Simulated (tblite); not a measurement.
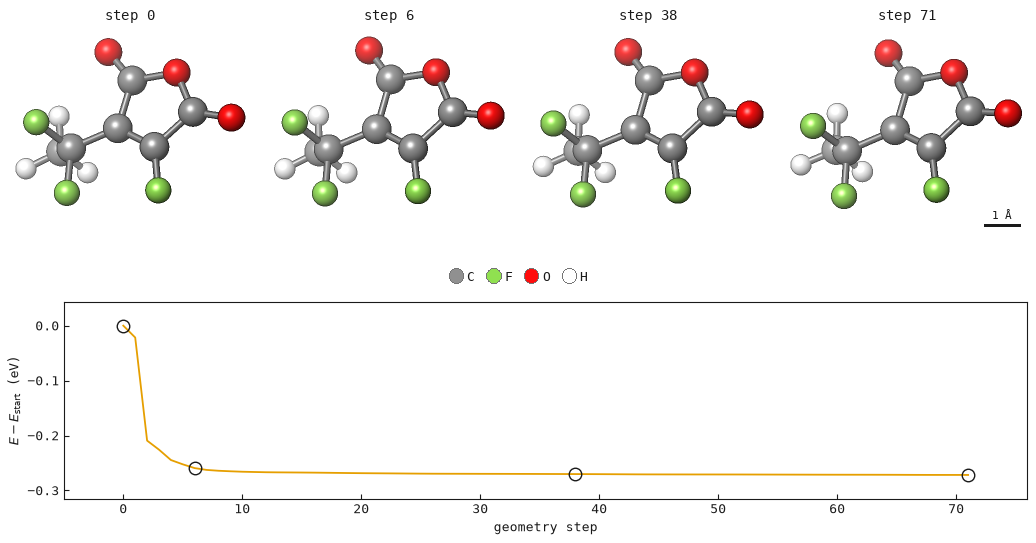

Frames of a relaxation of C$_{6}$H$_{3}$F$_{3}$O$_{3}$, marked on the history of the run. The picture is a ball-and-stick view, seen at a tilt.

The calculation used GFN2-xTB geometry optimisation, gas phase (tblite). 

What happens along the run?

Answer. Over 71 geometry steps the energy falls by 0.272 eV. The atom that moves furthest after the best rigid fit is an O atom (0.15 Å). By element the largest moves are O 0.15 Å, H 0.13 Å, F 0.12 Å, C 0.08 Å. Some distances before and after: C–C 1.445 → 1.494 Å, C–C 1.463 → 1.509 Å, C–O 1.216 → 1.184 Å, C–F 1.334 → 1.309 Å. Among the angles between lasting bonds that change: C–C–O 125.4° → 129.3°, H–C–H 106.4° → 109.6°, C–C–H 112.3° → 109.3°. The run took 0.29 s on 2 threads of AMD EPYC 9R45, with other jobs on the host. From step 0 to 6: an O atom moves most (0.07 Å), energy −0.259 eV. From step 6 to 38: an H atom moves most (0.08 Å), energy −0.011 eV. From step 38 to 71: F and O atoms move most (0.09 Å), energy −0.002 eV.
